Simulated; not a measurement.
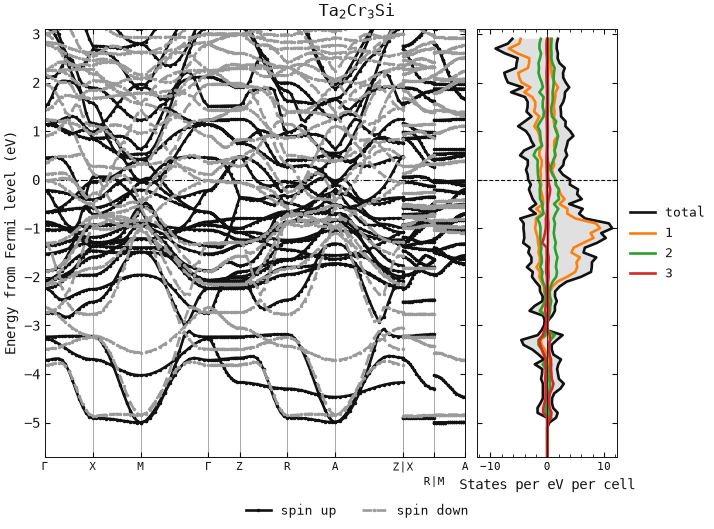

Band structure and density of states. Energies are counted from the Fermi level. The partial curves are projected on Löwdin-orthogonalised atomic shells. Spin-down states are drawn negative.

Structure: Ta2Cr3Si, space group P4/mmm (No. 123), 6 atoms in the cell.

Level of theory: DFT PBE, scalar-relativistic, plane waves, PAW, spin-polarised, 8×8×6 k mesh, 420 eV cutoff, Gaussian smearing of 0.1 eV.

The numbered curves are projections. Which is which? The candidates: Cr 3d, Si 3p, Ta 5d.

1 is Cr 3d; 2 is Ta 5d; 3 is Si 3p.

Does this material conduct, going by its bands?

A metal: bands cross the Fermi level along this path.

The structure is an invented one, so it need not be a known or stable phase. A lower state was found for this cell. Spin-orbit coupling is left out, which matters for Ta.

Cost: the run behind this (6 atoms in its input, 3 SCF iterations) took 7.2 min of wall time on one thread of Intel Xeon Platinum 8259CL (Skylake/Cascade Lake), with a peak memory of 1.3 GiB. The host was shared, and the program was a development build.
